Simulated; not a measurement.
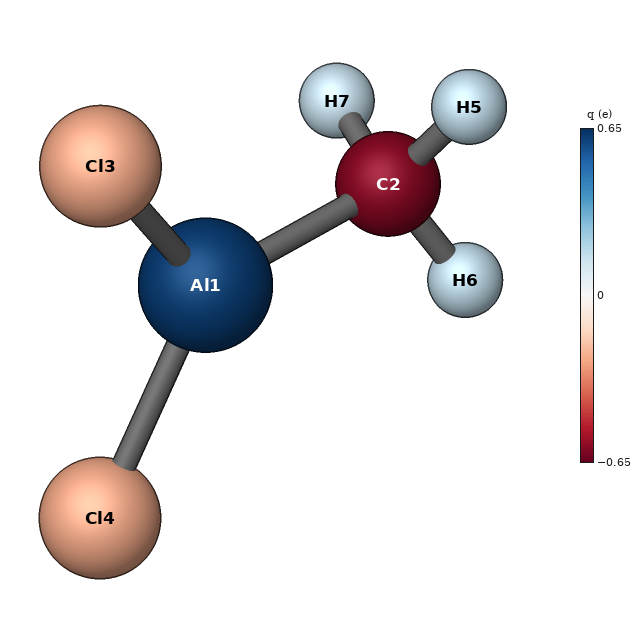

Atoms are coloured by their Mulliken charges. Computed geometry: PBE0-D4/def2-TZVP optimisation. Method: RKS PBE0-D4/def2-TZVP.

**Which atom carries the highest charge (most positive or least negative)?**

Al1 (0.61 e).

**And the lowest?**

C2 (−0.59 e).

Give the Mulliken charges atom by atom.

| atom | value (e) |
| --- | --- |
| Al1 | 0.61 |
| C2 | −0.59 |
| Cl3 | −0.24 |
| Cl4 | −0.24 |
| H5 | 0.16 |
| H6 | 0.16 |
| H7 | 0.15 |

Mulliken values depend strongly on the basis set and can even reverse the polarity of a bond.

Timing: the PBE0-D4/def2-TZVP vibrational analysis behind this (7 atoms in its input) took 89 s on 8 threads of Intel Xeon at 2.5 GHz. The host was shared, so the time is rough. The program was a development build.
